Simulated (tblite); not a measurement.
# Run report: C₄H₉GeOP, geometry relaxation

System: C₄H₉GeOP.
Method: GFN2-xTB geometry optimisation, gas phase (tblite 0.8.0).

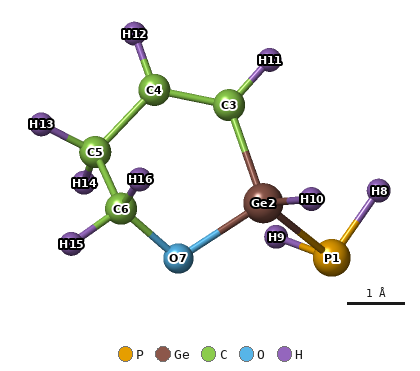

**Figure 1.** The input geometry (ball-and-stick view, seen at a tilt; atoms are numbered from 1 in the order of the input). Sticks mark near contacts.

### Results in brief

| quantity | value |
| --- | --- |
| outcome | converged |
| total energy | −589.2082 eV |
| hardware | 1 CPU thread, shared host |
| wall time | 1.1 s |
| peak memory | 0.18 GiB |

### Input
```
{"job": {"xc": "GFN2-xTB", "basis": "xTB", "kind": "relax"}, "charge": 0, "multiplicity": 1}
P      3.195600    -0.014600    -0.111000
Ge     1.102400     0.798500     0.369700
C     -0.011900     0.646400    -1.160600
C     -1.133300    -0.082500    -1.097900
C     -1.476700    -0.905500     0.144100
C     -1.065900    -0.203200     1.443100
O      0.337400    -0.231400     1.638600
H      3.302000     0.756600    -1.336800
H      2.677700    -1.205300    -0.764000
H      1.181200     2.264400     0.863300
H      0.215200     1.199000    -2.069200
H     -1.795600    -0.142300    -1.948900
H     -2.577400    -1.079200     0.159400
H     -0.965800    -1.891900     0.068200
H     -1.535300    -0.740300     2.291700
H     -1.457300     0.840300     1.499100
```

The first line tells a small driver script what to run in tblite; the rest is the geometry in Å.

Command:
```bash
OMP_NUM_THREADS=1 python <driver script> task.json out
```

### Output
```
step      E/eV     max force
  0    -588.88957    1.630
  1    -588.99731    0.952
  2    -589.06275    0.691
  3    -589.09035    0.674
  4    -589.11434    0.531
  5    -589.13197    0.239
  6    -589.13826    0.179
  7    -589.14271    0.156
  8    -589.14641    0.153
  9    -589.15017    0.136
 10    -589.15376    0.161
 11    -589.15813    0.165
 12    -589.16350    0.198
 13    -589.16898    0.213
 14    -589.17321    0.176
 15    -589.17635    0.126
 16    -589.17924    0.143
 17    -589.18187    0.124
 18    -589.18390    0.093
 19    -589.18548    0.088
 20    -589.18703    0.114
 21    -589.18880    0.131
 22    -589.19063    0.100
 23    -589.19213    0.090
 24    -589.19320    0.070
 25    -589.19403    0.075
 26    -589.19478    0.060
 27    -589.19561    0.083
 28    -589.19669    0.087
 29    -589.19800    0.112
 30    -589.19934    0.111
 31    -589.20049    0.082
 32    -589.20145    0.083
 33    -589.20236    0.078
 34    -589.20320    0.085
 35    -589.20387    0.057
 36    -589.20439    0.061
 37    -589.20483    0.052
 38    -589.20519    0.049
 39    -589.20546    0.037
 40    -589.20564    0.035
 41    -589.20580    0.029
 42    -589.20595    0.028
 43    -589.20609    0.030
 44    -589.20625    0.031
 45    -589.20642    0.043
 46    -589.20661    0.041
 47    -589.20677    0.027
 48    -589.20690    0.023
 49    -589.20700    0.025
 50    -589.20710    0.024
 51    -589.20719    0.021
 52    -589.20728    0.024
 53    -589.20735    0.022
 54    -589.20741    0.023
 55    -589.20750    0.023
 56    -589.20761    0.034
 57    -589.20773    0.037
 58    -589.20784    0.025
 59    -589.20790    0.015
 60    -589.20792    0.011
 61    -589.20794    0.010
 62    -589.20795    0.010
 63    -589.20796    0.011
 64    -589.20797    0.010
 65    -589.20798    0.006
 66    -589.20799    0.006
 67    -589.20800    0.007
 68    -589.20800    0.009
 69    -589.20801    0.006
 70    -589.20801    0.005
 71    -589.20802    0.006
 72    -589.20802    0.008
 73    -589.20803    0.007
 74    -589.20803    0.006
 75    -589.20803    0.005
 76    -589.20804    0.007
 77    -589.20804    0.009
 78    -589.20805    0.009
 79    -589.20806    0.006
 80    -589.20806    0.006
 81    -589.20807    0.006
 82    -589.20807    0.006
 83    -589.20808    0.009
 84    -589.20808    0.009
 85    -589.20809    0.007
 86    -589.20809    0.004
 87    -589.20809    0.003
 88    -589.20810    0.004
 89    -589.20810    0.005
 90    -589.20810    0.006
 91    -589.20811    0.007
 92    -589.20812    0.009
 93    -589.20813    0.009
 94    -589.20814    0.009
 95    -589.20815    0.008
 96    -589.20816    0.009
 97    -589.20817    0.010
 98    -589.20818    0.009
 99    -589.20819    0.008
100    -589.20820    0.006
101    -589.20821    0.008
102    -589.20821    0.008
103    -589.20822    0.006
104    -589.20822    0.005
105    -589.20823    0.003
106    -589.20823    0.002
```

### Trajectory as extended XYZ (Å, eV, eV/Å), 12 frames, from step=0 to step=106
```
16
Properties=species:S:1:pos:R:3:forces:R:3 step=0 energy=-588.88957
P     3.1956   -0.0146   -0.1110    0.3030  -0.4500  -0.8060
Ge    1.1024    0.7985    0.3697    1.1970   0.1530   0.5620
C    -0.0119    0.6464   -1.1606   -1.4760  -0.1000  -0.6850
C    -1.1333   -0.0825   -1.0979    0.6710  -0.1630   0.5940
C    -1.4767   -0.9055    0.1441   -0.5870   0.2970  -0.6990
C    -1.0659   -0.2032    1.4431   -0.3040  -0.2710   0.4540
O     0.3374   -0.2314    1.6386   -0.3620   0.4470  -0.3910
H     3.3020    0.7566   -1.3368   -0.2400  -0.5590   0.7510
H     2.6777   -1.2053   -0.7640    0.2410   0.8910   0.3310
H     1.1812    2.2644    0.8633   -0.1370  -0.1780   0.0290
H     0.2152    1.1990   -2.0692   -0.0620  -0.0770   0.1850
H    -1.7956   -0.1423   -1.9489   -0.1210  -0.1750  -0.0170
H    -2.5774   -1.0792    0.1594    0.6610   0.0380   0.0280
H    -0.9658   -1.8919    0.0682   -0.2940   0.5970   0.1530
H    -1.5353   -0.7403    2.2917    0.3380   0.0670  -0.1870
H    -1.4573    0.8403    1.4991    0.1740  -0.5160  -0.3010
16
Properties=species:S:1:pos:R:3:forces:R:3 step=9 energy=-589.15017
P     3.2781   -0.0551   -0.0986   -0.0790  -0.0020  -0.0370
Ge    1.1842    0.8079    0.3561   -0.0880   0.0430  -0.0740
C    -0.0622    0.6814   -1.1607   -0.0100  -0.0070   0.0830
C    -1.1394   -0.0879   -1.0816    0.0350  -0.0730  -0.0890
C    -1.5046   -0.8882    0.1310    0.0680   0.0240   0.0970
C    -1.0712   -0.2069    1.4333   -0.0220  -0.0550  -0.1170
O     0.3323   -0.1831    1.5861   -0.0530   0.0550  -0.0480
H     3.2794    0.6899   -1.2782    0.1200  -0.0060   0.0630
H     2.6887   -1.1307   -0.7576    0.0350  -0.0450   0.0590
H     1.1797    2.2483    0.8882    0.0510   0.0210   0.0300
H     0.1674    1.2086   -2.0734   -0.0800   0.0620  -0.0640
H    -1.8049   -0.1949   -1.9330   -0.0130   0.0050  -0.0060
H    -2.5822   -1.0669    0.1536    0.0520   0.0270   0.0240
H    -0.9948   -1.8585    0.0805   -0.1040   0.0470  -0.0150
H    -1.4701   -0.7657    2.2848    0.0440  -0.0060   0.0650
H    -1.4883    0.8108    1.4579    0.0440  -0.0900   0.0300
16
Properties=species:S:1:pos:R:3:forces:R:3 step=19 energy=-589.18548
P     3.2562   -0.0695   -0.0398   -0.0090   0.0210   0.0490
Ge    1.1709    0.8670    0.2956   -0.0710  -0.0470  -0.0040
C    -0.1253    0.7303   -1.1878    0.0390  -0.0100   0.0290
C    -1.1523   -0.1059   -1.0955    0.0080   0.0160   0.0130
C    -1.5101   -0.8971    0.1301    0.0060   0.0520  -0.0200
C    -1.0478   -0.2259    1.4250   -0.0150  -0.0040  -0.0240
O     0.3547   -0.1407    1.5335   -0.0370  -0.0260  -0.0470
H     3.4109    0.6550   -1.2181    0.0370  -0.0340   0.0080
H     2.7112   -1.1581   -0.7124   -0.0170   0.0240   0.0020
H     1.2369    2.2758    0.9072   -0.0130   0.0240  -0.0840
H     0.0527    1.2676   -2.1106   -0.0340  -0.0290   0.0630
H    -1.8146   -0.2427   -1.9472   -0.0030  -0.0140   0.0480
H    -2.5957   -1.0218    0.1679    0.0440  -0.0170   0.0290
H    -1.0582   -1.8938    0.0702   -0.0090   0.0690  -0.0310
H    -1.3912   -0.8023    2.2928    0.0340  -0.0180  -0.0600
H    -1.5058    0.7712    1.4775    0.0380  -0.0080   0.0290
16
Properties=species:S:1:pos:R:3:forces:R:3 step=28 energy=-589.19669
P     3.2442   -0.0732    0.0087    0.0560  -0.0160   0.0370
Ge    1.1633    0.8807    0.2684   -0.0590  -0.0600  -0.0210
C    -0.1488    0.7415   -1.1931    0.0080   0.0050  -0.0520
C    -1.1719   -0.0985   -1.0973   -0.0290   0.0610   0.0170
C    -1.5192   -0.8881    0.1291    0.0230   0.0150  -0.0620
C    -1.0331   -0.2379    1.4234    0.0040  -0.0190  -0.0020
O     0.3707   -0.1492    1.5021   -0.0260   0.0340  -0.0010
H     3.4898    0.6212   -1.1707   -0.0080   0.0160   0.0100
H     2.7055   -1.1520   -0.6796   -0.0130  -0.0320  -0.0040
H     1.2314    2.3058    0.8330   -0.0330   0.0400   0.0090
H     0.0114    1.2893   -2.1118    0.0000  -0.0410   0.0100
H    -1.8357   -0.2493   -1.9448   -0.0170   0.0400   0.0280
H    -2.6043   -1.0137    0.1867    0.0670  -0.0120  -0.0030
H    -1.0646   -1.8799    0.0430   -0.0300  -0.0210   0.0300
H    -1.3571   -0.8453    2.2775    0.0470   0.0380  -0.0080
H    -1.4893    0.7576    1.5138    0.0090  -0.0470   0.0110
16
Properties=species:S:1:pos:R:3:forces:R:3 step=38 energy=-589.20519
P     3.2413   -0.0930    0.0671    0.0170   0.0100   0.0330
Ge    1.1625    0.8866    0.2291   -0.0070  -0.0180  -0.0140
C    -0.1559    0.7376   -1.2247    0.0000  -0.0110  -0.0280
C    -1.1977   -0.0740   -1.0981   -0.0180   0.0210   0.0130
C    -1.5141   -0.8835    0.1244   -0.0150   0.0040  -0.0470
C    -1.0102   -0.2523    1.4219   -0.0090  -0.0160   0.0160
O     0.3895   -0.1314    1.4773   -0.0100   0.0240  -0.0130
H     3.5518    0.5973   -1.0982    0.0110   0.0010  -0.0250
H     2.7081   -1.1648   -0.6397    0.0120  -0.0050  -0.0080
H     1.1796    2.3320    0.7536    0.0160   0.0070   0.0180
H    -0.0153    1.2914   -2.1429   -0.0080  -0.0230   0.0260
H    -1.9007   -0.1869   -1.9190   -0.0070   0.0030   0.0110
H    -2.5959   -1.0153    0.2008    0.0020   0.0080   0.0120
H    -1.0682   -1.8773    0.0180    0.0340   0.0080   0.0050
H    -1.2939   -0.8854    2.2700   -0.0210   0.0010   0.0060
H    -1.4883    0.7279    1.5492    0.0050  -0.0130  -0.0040
16
Properties=species:S:1:pos:R:3:forces:R:3 step=48 energy=-589.20690
P     3.2503   -0.0874    0.0781   -0.0080  -0.0100   0.0170
Ge    1.1619    0.8812    0.2177    0.0090  -0.0050  -0.0070
C    -0.1602    0.7303   -1.2358   -0.0050   0.0100   0.0080
C    -1.2140   -0.0631   -1.0970   -0.0040   0.0070   0.0100
C    -1.5161   -0.8810    0.1226   -0.0080  -0.0080  -0.0080
C    -1.0139   -0.2536    1.4226   -0.0050  -0.0030  -0.0030
O     0.3849   -0.1247    1.4741   -0.0010   0.0230  -0.0030
H     3.5740    0.5901   -1.0916   -0.0070   0.0140  -0.0120
H     2.7317   -1.1680   -0.6268    0.0150  -0.0060   0.0040
H     1.1866    2.3284    0.7454    0.0010  -0.0150  -0.0150
H    -0.0228    1.2833   -2.1538   -0.0010   0.0070   0.0080
H    -1.9310   -0.1625   -1.9077    0.0070   0.0020   0.0080
H    -2.5946   -1.0279    0.2078   -0.0080  -0.0110  -0.0110
H    -1.0505   -1.8649    0.0090    0.0000  -0.0100   0.0040
H    -1.2935   -0.8928    2.2677   -0.0050  -0.0040   0.0040
H    -1.5003    0.7213    1.5565    0.0190   0.0100  -0.0030
16
Properties=species:S:1:pos:R:3:forces:R:3 step=57 energy=-589.20773
P     3.2562   -0.0850    0.0874   -0.0020  -0.0250   0.0270
Ge    1.1626    0.8730    0.2068    0.0050  -0.0060   0.0070
C    -0.1683    0.7317   -1.2374   -0.0070   0.0060  -0.0010
C    -1.2253   -0.0565   -1.0943    0.0040  -0.0140  -0.0050
C    -1.5182   -0.8832    0.1214   -0.0020  -0.0060  -0.0040
C    -1.0175   -0.2533    1.4217    0.0010  -0.0020  -0.0110
O     0.3809   -0.1183    1.4708    0.0080  -0.0050   0.0090
H     3.5822    0.5901   -1.0822   -0.0020   0.0110  -0.0250
H     2.7632   -1.1805   -0.6133    0.0040   0.0120   0.0020
H     1.1988    2.3221    0.7235    0.0000   0.0050  -0.0050
H    -0.0386    1.2934   -2.1506    0.0030   0.0120  -0.0070
H    -1.9493   -0.1459   -1.8997   -0.0030   0.0060   0.0080
H    -2.5951   -1.0432    0.2041   -0.0040   0.0030   0.0120
H    -1.0429   -1.8624    0.0062    0.0060   0.0010   0.0000
H    -1.2928   -0.8943    2.2670   -0.0050   0.0030   0.0010
H    -1.5035    0.7212    1.5574   -0.0060   0.0010  -0.0080
16
Properties=species:S:1:pos:R:3:forces:R:3 step=67 energy=-589.20800
P     3.2603   -0.0851    0.0887    0.0020  -0.0040   0.0000
Ge    1.1639    0.8668    0.2074   -0.0020   0.0060   0.0040
C    -0.1690    0.7313   -1.2366   -0.0020  -0.0030   0.0030
C    -1.2265   -0.0564   -1.0941   -0.0010  -0.0020   0.0010
C    -1.5167   -0.8861    0.1205    0.0000  -0.0010   0.0040
C    -1.0194   -0.2528    1.4202    0.0020   0.0010  -0.0030
O     0.3791   -0.1190    1.4744    0.0010   0.0000   0.0000
H     3.5770    0.5920   -1.0840    0.0020  -0.0010  -0.0020
H     2.7727   -1.1830   -0.6110   -0.0020   0.0010   0.0010
H     1.2028    2.3193    0.7164    0.0000  -0.0010   0.0000
H    -0.0406    1.2996   -2.1462   -0.0010   0.0010   0.0000
H    -1.9557   -0.1383   -1.8953   -0.0020   0.0020  -0.0010
H    -2.5931   -1.0486    0.2059    0.0000  -0.0030  -0.0050
H    -1.0375   -1.8635    0.0061    0.0020   0.0020  -0.0010
H    -1.2992   -0.8898    2.2671    0.0010   0.0030  -0.0010
H    -1.5058    0.7227    1.5492    0.0020  -0.0010  -0.0010
16
Properties=species:S:1:pos:R:3:forces:R:3 step=77 energy=-589.20804
P     3.2602   -0.0863    0.0885    0.0040   0.0010  -0.0010
Ge    1.1645    0.8674    0.2079   -0.0080   0.0040   0.0020
C    -0.1698    0.7317   -1.2351   -0.0010   0.0010  -0.0030
C    -1.2271   -0.0567   -1.0936    0.0000   0.0010   0.0010
C    -1.5156   -0.8882    0.1201    0.0010   0.0020   0.0010
C    -1.0195   -0.2521    1.4190    0.0030   0.0000   0.0020
O     0.3791   -0.1189    1.4745    0.0020   0.0010  -0.0020
H     3.5786    0.5894   -1.0849   -0.0020  -0.0030   0.0030
H     2.7696   -1.1833   -0.6101   -0.0020  -0.0030  -0.0020
H     1.2029    2.3199    0.7176    0.0000  -0.0050  -0.0020
H    -0.0429    1.3019   -2.1437    0.0000   0.0020   0.0000
H    -1.9575   -0.1361   -1.8940    0.0020  -0.0010   0.0000
H    -2.5915   -1.0537    0.2046    0.0020  -0.0020   0.0000
H    -1.0333   -1.8641    0.0057    0.0020   0.0030   0.0020
H    -1.3002   -0.8863    2.2677   -0.0020   0.0020  -0.0030
H    -1.5051    0.7243    1.5443   -0.0010  -0.0040   0.0010
16
Properties=species:S:1:pos:R:3:forces:R:3 step=86 energy=-589.20809
P     3.2575   -0.0896    0.0896    0.0020  -0.0020   0.0030
Ge    1.1636    0.8682    0.2071   -0.0020   0.0030   0.0010
C    -0.1720    0.7347   -1.2352    0.0000  -0.0010  -0.0020
C    -1.2277   -0.0557   -1.0937    0.0000  -0.0010   0.0010
C    -1.5122   -0.8893    0.1195    0.0000   0.0010   0.0000
C    -1.0190   -0.2508    1.4182    0.0000   0.0000   0.0030
O     0.3793   -0.1176    1.4747    0.0000   0.0030  -0.0010
H     3.5792    0.5839   -1.0837   -0.0010   0.0010  -0.0030
H     2.7650   -1.1861   -0.6086   -0.0010  -0.0010  -0.0010
H     1.2019    2.3199    0.7177    0.0030   0.0010  -0.0010
H    -0.0472    1.3075   -2.1426    0.0010   0.0000   0.0020
H    -1.9593   -0.1349   -1.8929    0.0010   0.0000   0.0000
H    -2.5871   -1.0613    0.2038    0.0020  -0.0010  -0.0010
H    -1.0235   -1.8620    0.0060   -0.0010   0.0000  -0.0010
H    -1.3014   -0.8835    2.2673    0.0010  -0.0030   0.0010
H    -1.5049    0.7255    1.5415   -0.0030   0.0010  -0.0010
16
Properties=species:S:1:pos:R:3:forces:R:3 step=96 energy=-589.20816
P     3.2527   -0.0959    0.0888    0.0030   0.0020   0.0040
Ge    1.1636    0.8726    0.2079   -0.0080  -0.0030   0.0010
C    -0.1727    0.7390   -1.2341   -0.0040   0.0020  -0.0010
C    -1.2263   -0.0546   -1.0935    0.0010  -0.0010   0.0010
C    -1.5065   -0.8918    0.1185    0.0010   0.0020  -0.0060
C    -1.0205   -0.2493    1.4180    0.0000   0.0000   0.0060
O     0.3767   -0.1070    1.4786    0.0010  -0.0010  -0.0030
H     3.5739    0.5751   -1.0859    0.0030   0.0000  -0.0050
H     2.7551   -1.1915   -0.6072   -0.0040  -0.0010  -0.0010
H     1.2092    2.3242    0.7175    0.0020   0.0020  -0.0050
H    -0.0503    1.3153   -2.1399    0.0000  -0.0050   0.0060
H    -1.9589   -0.1345   -1.8918    0.0040   0.0040   0.0010
H    -2.5801   -1.0730    0.2013    0.0050   0.0030  -0.0030
H    -1.0098   -1.8604    0.0045    0.0010  -0.0020   0.0030
H    -1.3004   -0.8829    2.2671   -0.0030  -0.0050   0.0010
H    -1.5133    0.7238    1.5389   -0.0010   0.0020   0.0010
16
Properties=species:S:1:pos:R:3:forces:R:3 step=106 energy=-589.20823
P     3.2477   -0.1017    0.0884    0.0010  -0.0010   0.0010
Ge    1.1628    0.8765    0.2088   -0.0010  -0.0010   0.0000
C    -0.1737    0.7441   -1.2323   -0.0010   0.0000  -0.0010
C    -1.2248   -0.0529   -1.0930    0.0010  -0.0010   0.0000
C    -1.4997   -0.8945    0.1171    0.0000   0.0000  -0.0010
C    -1.0226   -0.2487    1.4185    0.0010   0.0010   0.0010
O     0.3733   -0.0962    1.4834    0.0010   0.0010  -0.0020
H     3.5708    0.5640   -1.0890    0.0000   0.0000  -0.0010
H     2.7417   -1.1962   -0.6037    0.0000   0.0000   0.0010
H     1.2175    2.3303    0.7107   -0.0010   0.0010   0.0000
H    -0.0540    1.3236   -2.1361    0.0010   0.0000   0.0020
H    -1.9585   -0.1309   -1.8903    0.0000   0.0000   0.0010
H    -2.5716   -1.0858    0.1969    0.0010   0.0000   0.0000
H    -0.9930   -1.8580    0.0047   -0.0010   0.0000  -0.0010
H    -1.3007   -0.8854    2.2661    0.0000   0.0000   0.0000
H    -1.5229    0.7207    1.5384   -0.0010   0.0010   0.0020
```

Hardware: one thread of Arm Neoverse N1. The machine was shared with other jobs.
